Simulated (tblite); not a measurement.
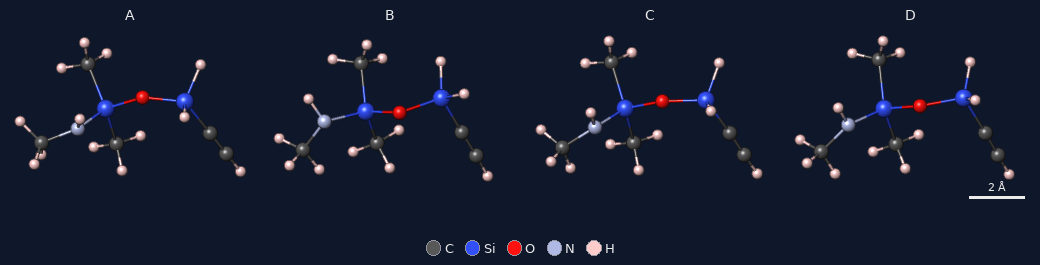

4 geometries from one relaxation of C$_{5}$H$_{13}$NOSi$_{2}$, in shuffled order. Style: ball-and-stick. Shown at a tilt.

Level of theory: GFN2-xTB geometry optimisation, gas phase in tblite 0.8.0. 

Question: Order the frames from highest to lowest energy.

Answer: B, D, C, A. They are steps 0, 28, 64, 145, at +101.4 kJ/mol, +11.9 kJ/mol, +2.97 kJ/mol relative to the last. After 145 geometry steps the energy has fallen by 101.4 kJ/mol. The largest move after the best rigid fit is that of an H atom, 1.53 Å. By element the largest moves are H 1.53 Å, O 0.90 Å, C 0.66 Å, N 0.55 Å, Si 0.37 Å. Near-neighbour distances that change, for instance: Si–Si 2.870 → 3.172 Å, O–Si 1.704 → 1.616 Å, C–Si 1.799 → 1.855 Å, C–Si 1.849 → 1.898 Å. Bond angles that change, for instance: Si–O–Si 114.8° → 155.2°, Si–N–C 113.8° → 123.9°, C–Si–N 106.7° → 116.2°. Among other motions, groups turn about O–Si by about 85°, O–Si by about 75°, N–Si by about 60°.

Timing: the GFN2-xTB geometry optimisation behind this (22 atoms in its input) took 2.7 s on one thread of Arm Neoverse N1, with a peak memory of 0.18 GiB. The host was shared, so the time is rough.
